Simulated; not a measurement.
## Geometry relaxation, with input and output: C₂H₈AlN (part 2 of 2)

C₂H₈AlN, SMILES [CH3][AlH][CH2]N; RKS PBE-D4/def2-SVP. The geometry: force-field start.

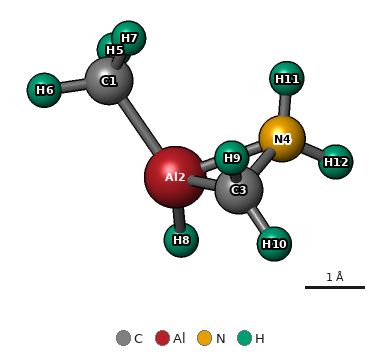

Fig. 1: The geometry at step 14 of the log (ball-and-stick view, seen at a tilt; atoms are numbered from 1 in the order of the input).

Trajectory as extended XYZ, continued:
```
12
Properties=species:S:1:pos:R:3:forces:R:3 step=7 energy=-10277.39915
C    -1.3744    1.5399   -0.5288    0.0187  -0.0619  -0.0866
Al   -0.5618    0.0678    0.5189   -0.0171   0.0410   0.0065
C     1.3636   -0.3828    0.6266    0.0377  -0.2874   0.0782
N     1.3076   -1.6358   -0.2113   -0.2518   0.2811  -0.0831
H    -2.0712    1.1609   -1.3117    0.0682   0.0304   0.0748
H    -1.9954    2.1653    0.1542    0.0390  -0.0446  -0.0237
H    -0.6420    2.2180   -1.0171   -0.0301  -0.0447   0.0285
H    -1.5248   -1.0991    1.0750    0.0125   0.0103   0.0449
H     2.0617    0.3341    0.1443   -0.0308  -0.0512  -0.0164
H     1.8129   -0.6315    1.6186   -0.1196   0.0039  -0.2356
H     1.0534   -1.4524   -1.1993    0.1078  -0.0694   0.3036
H     0.6474   -2.3396    0.1646    0.1654   0.1925  -0.0911
12
Properties=species:S:1:pos:R:3:forces:R:3 step=8 energy=-10277.41558
C    -1.3451    1.4742   -0.5581    0.0232  -0.0760  -0.0445
Al   -0.5387    0.0637    0.5850   -0.0228   0.0293  -0.0859
C     1.3817   -0.3685    0.6878    0.1327  -0.5611   0.0539
N     1.2261   -1.5505   -0.2628   -0.3805   0.5583  -0.1158
H    -2.0500    1.0492   -1.3116    0.0983   0.0522   0.1128
H    -1.9581    2.1395    0.0954    0.0420  -0.0520  -0.0594
H    -0.6174    2.1251   -1.0919   -0.0480  -0.0876   0.0628
H    -1.4942   -1.0815    1.1958    0.0094   0.0343   0.0453
H     2.0974    0.3498    0.2344   -0.0611  -0.0720  -0.0067
H     1.8467   -0.7294    1.6452   -0.2333   0.0949  -0.4353
H     0.9947   -1.2705   -1.2409    0.1719  -0.1742   0.5544
H     0.5340   -2.2562    0.0557    0.2682   0.2539  -0.0817
12
Properties=species:S:1:pos:R:3:forces:R:3 step=9 energy=-10277.44314
C    -1.3259    1.4353   -0.5672   -0.0062  -0.0478  -0.0169
Al   -0.5431    0.0639    0.6310    0.0057  -0.0364  -0.0862
C     1.3752   -0.3685    0.7097    0.2136  -0.4225   0.0508
N     1.1966   -1.4879   -0.2961   -0.4103   0.4291  -0.0968
H    -2.0396    0.9879   -1.2981    0.0884   0.0588   0.0965
H    -1.9228    2.1445    0.0546    0.0511  -0.0501  -0.0817
H    -0.5811    2.0399   -1.1308   -0.0599  -0.0631   0.0619
H    -1.4924   -1.0694    1.2711   -0.0044   0.0344   0.0343
H     2.0914    0.3625    0.2795   -0.0417  -0.0388   0.0427
H     1.8441   -0.7903    1.6377   -0.2077   0.1519  -0.3724
H     0.9592   -1.1618   -1.2550    0.1514  -0.1774   0.4492
H     0.5154   -2.2113   -0.0025    0.2200   0.1619  -0.0815
12
Properties=species:S:1:pos:R:3:forces:R:3 step=11 energy=-10277.49182
C    -1.2721    1.3024   -0.5925    0.0326   0.3971   0.0584
Al   -0.5394    0.0340    0.7328   -0.0654  -0.1272   0.0147
C     1.3768   -0.3581    0.7812    0.2597  -0.1844   0.0237
N     1.0486   -1.2599   -0.3773   -0.4657  -0.0956   0.2256
H    -2.0085    0.8221   -1.2723    0.0235  -0.0096   0.0289
H    -1.8179    2.1433   -0.0853    0.1779  -0.2549  -0.1654
H    -0.4750    1.7720   -1.2204   -0.1810  -0.0712   0.1116
H    -1.4907   -1.0195    1.4943    0.0132   0.0146  -0.0245
H     2.1062    0.4032    0.4364   -0.0065  -0.0848   0.0505
H     1.8511   -0.9718    1.5888   -0.1890   0.2750  -0.2721
H     0.8188   -0.8246   -1.2784    0.0994  -0.1009   0.0977
H     0.4790   -2.0984   -0.1733    0.3011   0.2419  -0.1492
12
Properties=species:S:1:pos:R:3:forces:R:3 step=12 energy=-10277.51111
C    -1.2583    1.3040   -0.5844   -0.0324   0.3091   0.0275
Al   -0.5582    0.0036    0.7297    0.0325   0.0111  -0.0536
C     1.3667   -0.3365    0.7800    0.2561  -0.3271   0.0780
N     1.0188   -1.2427   -0.3735   -0.5561  -0.1216   0.3057
H    -2.0053    0.8300   -1.2568   -0.0080   0.0241  -0.0038
H    -1.7854    2.1592   -0.0852    0.1447  -0.2417  -0.1272
H    -0.4597    1.7551   -1.2235   -0.1433  -0.0948   0.1340
H    -1.5118   -1.0395    1.5018    0.0354   0.0182  -0.0348
H     2.0983    0.4175    0.4263   -0.0396  -0.0441   0.0472
H     1.8458   -0.9493    1.5848   -0.1598   0.2401  -0.2825
H     0.8079   -0.8309   -1.2872    0.1247  -0.0853   0.0497
H     0.5182   -2.1255   -0.1779    0.3459   0.3121  -0.1400
12
Properties=species:S:1:pos:R:3:forces:R:3 step=13 energy=-10277.57294
C    -1.2349    1.3056   -0.5692   -0.1310   0.0831  -0.0175
Al   -0.6027   -0.0788    0.7067    0.0131   0.2967  -0.2030
C     1.3435   -0.2702    0.8007    0.4324  -0.4803  -0.0179
N     0.8525   -1.1529   -0.3393   -1.4653  -2.2831   0.2080
H    -2.0265    0.8711   -1.2204   -0.0029   0.1008  -0.0233
H    -1.6825    2.2093   -0.0892    0.0697  -0.1812  -0.0439
H    -0.4191    1.6779   -1.2378   -0.1213  -0.1122   0.1670
H    -1.5477   -1.0887    1.5270    0.0486   0.0527   0.0026
H     2.0899    0.4511    0.4167   -0.0748   0.0613   0.0202
H     1.8368   -0.9087    1.5690   -0.0958   0.1000  -0.2096
H     0.7929   -0.8446   -1.3230    0.5014  -0.1002   0.4435
H     0.6748   -2.2264   -0.2071    0.8259   2.4624  -0.3264
12
Properties=species:S:1:pos:R:3:forces:R:3 step=14 energy=-10277.70517
C    -1.2438    1.3022   -0.5640   -0.0823   0.2809  -0.0488
Al   -0.6342   -0.1011    0.7079   -0.1326   0.3888  -0.1346
C     1.3238   -0.2675    0.8062    0.4807  -0.4348  -0.0887
N     0.7691   -1.1220   -0.3334   -0.6486  -2.8432   0.1876
H    -2.0698    0.8999   -1.1957    0.0410   0.1153   0.0061
H    -1.6302    2.2495   -0.0985    0.1294  -0.3838  -0.1100
H    -0.4157    1.6139   -1.2589   -0.2642  -0.1412   0.2678
H    -1.5865   -1.0678    1.5760    0.0834   0.0704  -0.0271
H     2.0737    0.4479    0.4187   -0.0769   0.0962   0.0460
H     1.8222   -0.9355    1.5465   -0.1281   0.1516  -0.1813
H     0.8485   -0.8554   -1.3242    0.4354   0.1543   0.2616
H     0.8198   -2.2192   -0.2466    0.1628   2.5455  -0.1787
12
Properties=species:S:1:pos:R:3:forces:R:3 step=15 energy=-10277.89304
C    -1.2975    1.3199   -0.5675   -0.0261   0.2263  -0.1729
Al   -0.6305   -0.0624    0.6589    0.1232   0.1560   0.0638
C     1.3316   -0.3161    0.7781    0.1491  -0.1011   0.4357
N     0.7569   -1.1649   -0.3265   -0.1929  -0.9092  -0.4809
H    -2.1437    0.9383   -1.1818    0.0460   0.0316   0.0119
H    -1.6680    2.2428   -0.0613    0.0872  -0.1486  -0.0416
H    -0.4897    1.6375   -1.2706   -0.1545   0.0100   0.0810
H    -1.5720   -0.9675    1.5599   -0.1017  -0.1614   0.1305
H     2.0816    0.4085    0.4091    0.0109  -0.0679  -0.0219
H     1.7866   -1.0083    1.5130    0.0454   0.3016   0.1656
H     1.0401   -0.8857   -1.2754    0.0147  -0.1794   0.0553
H     0.8817   -2.1975   -0.2019   -0.0011   0.8422  -0.2265
12
Properties=species:S:1:pos:R:3:forces:R:3 step=16 energy=-10277.92231
C    -1.3067    1.3354   -0.5707    0.0466   0.0385  -0.0087
Al   -0.5939   -0.0279    0.6646   -0.4307  -0.0423  -0.1386
C     1.3331   -0.3397    0.7799    0.2983   0.0779  -0.1461
N     0.7635   -1.1943   -0.3558   -0.0292   0.0088   0.1602
H    -2.1484    0.9232   -1.1684    0.0156  -0.0004   0.0057
H    -1.7087    2.2191   -0.0305    0.0228   0.0262  -0.0222
H    -0.5357    1.7029   -1.2826   -0.0475   0.0418   0.0188
H    -1.6057   -0.9168    1.5503    0.1347  -0.0113   0.0171
H     2.1017    0.3625    0.4010   -0.0540  -0.0246   0.0368
H     1.7734   -0.9805    1.5609    0.0469  -0.0776   0.0755
H     1.1022   -0.9371   -1.2909    0.0026  -0.0003   0.0434
H     0.9022   -2.2020   -0.2236   -0.0062  -0.0368  -0.0418
12
Properties=species:S:1:pos:R:3:forces:R:3 step=17 energy=-10277.92640
C    -1.3271    1.3773   -0.5615   -0.1497  -0.1288  -0.1150
Al   -0.6364   -0.0866    0.5704    0.1460   0.1568   0.0498
C     1.3226   -0.3181    0.7602   -0.0534  -0.0342   0.1949
N     0.8071   -1.2458   -0.3364   -0.0595   0.0347  -0.1212
H    -2.2613    1.0592   -1.0748    0.0242   0.0473  -0.0315
H    -1.5890    2.2885    0.0185    0.0485  -0.0480   0.0661
H    -0.6088    1.6933   -1.3459    0.0380   0.0139  -0.0217
H    -1.5942   -1.0237    1.4522    0.0292  -0.0386   0.0020
H     2.0752    0.3923    0.3702   -0.0269  -0.0126  -0.0112
H     1.7508   -0.9032    1.5958    0.0422   0.0080  -0.0510
H     1.1885   -1.0436   -1.2698   -0.0157  -0.0129   0.0500
H     0.9497   -2.2450   -0.1448   -0.0230   0.0145  -0.0112
12
Properties=species:S:1:pos:R:3:forces:R:3 step=18 energy=-10277.93665
C    -1.3245    1.3563   -0.5826   -0.0143  -0.0256  -0.0143
Al   -0.6185   -0.0528    0.6114   -0.0351  -0.0041  -0.0129
C     1.3323   -0.3297    0.7826   -0.0153  -0.0801   0.0928
N     0.7731   -1.2099   -0.3378    0.0843  -0.0545  -0.0571
H    -2.2211    1.0091   -1.1420    0.0401   0.0102   0.0231
H    -1.6403    2.2522   -0.0058    0.0033   0.0096  -0.0058
H    -0.5771    1.7022   -1.3300   -0.0169  -0.0086   0.0395
H    -1.5502   -1.0016    1.5113   -0.0110   0.0148  -0.0001
H     2.0893    0.3746    0.3980    0.0523   0.0360  -0.0515
H     1.7738   -0.9544    1.5846   -0.0468   0.0592  -0.0642
H     1.1398   -0.9827   -1.2713   -0.0170  -0.0038   0.0546
H     0.9003   -2.2184   -0.1844   -0.0236   0.0468  -0.0041
12
Properties=species:S:1:pos:R:3:forces:R:3 step=19 energy=-10277.93782
C    -1.3251    1.3577   -0.5780    0.0090  -0.0040  -0.0075
Al   -0.6196   -0.0542    0.6087    0.0090   0.0122  -0.0058
C     1.3324   -0.3276    0.7775    0.0017  -0.0128  -0.0091
N     0.7767   -1.2163   -0.3376   -0.0147   0.0037  -0.0078
H    -2.2057    1.0025   -1.1546   -0.0034   0.0127  -0.0032
H    -1.6598    2.2462   -0.0005   -0.0096  -0.0070   0.0080
H    -0.5702    1.7209   -1.3078    0.0030  -0.0094   0.0048
H    -1.5560   -0.9938    1.5123   -0.0014  -0.0031   0.0024
H     2.0922    0.3704    0.3807    0.0001   0.0135   0.0073
H     1.7724   -0.9443    1.5824    0.0043   0.0055  -0.0006
H     1.1427   -0.9936   -1.2710    0.0017  -0.0039   0.0084
H     0.8969   -2.2232   -0.1782    0.0002  -0.0075   0.0030
```

This output came from the following input.

Input:
```yaml
crystal:
  periodic: [false, false, false]
  atoms:
    - {symbol: C, position_ang: [-1.337900, 1.572800, -0.461300]}
    - {symbol: Al, position_ang: [-0.736800, -0.034900, 0.427600]}
    - {symbol: C, position_ang: [1.199700, -0.442600, 0.441900]}
    - {symbol: N, position_ang: [1.610200, -1.700600, -0.203500]}
    - {symbol: H, position_ang: [-2.079400, 1.333200, -1.309700]}
    - {symbol: H, position_ang: [-1.917000, 2.271600, 0.261800]}
    - {symbol: H, position_ang: [-0.496700, 2.176900, -0.888500]}
    - {symbol: H, position_ang: [-1.729900, -1.013900, 1.113500]}
    - {symbol: H, position_ang: [1.778000, 0.394500, -0.016500]}
    - {symbol: H, position_ang: [1.574800, -0.482000, 1.535500]}
    - {symbol: H, position_ang: [1.186300, -1.665400, -1.167000]}
    - {symbol: H, position_ang: [1.025700, -2.464800, 0.300300]}
basis:
  gaussian: {orbitals: def2-SVP}
hamiltonian: {xc: pbe, dispersion: d4}
relax: {f_tol: 0.03, max_steps: 200}
```

Run as:
```bash
dft run in.yaml --threads 2 --pin off --events-out ev --progress --plain --max-ram 4352MiB
```

Key numbers:

- outcome: converged
- total energy: −10277.9379 eV
- mean-field energy: −10277.7373 eV
- dispersion energy: −0.2006 eV
- SCF solution under orbital rotations: stable
- largest force (length of the vector) at the end: 0.017 eV/Å
- dipole moment: 3.29 D
- hardware: 2 threads of Intel Xeon @ 3.00GHz, 11 GiB of memory available, shared host
- wall time: 29 s (CPU time 55 s)
- peak memory: 0.15 GiB
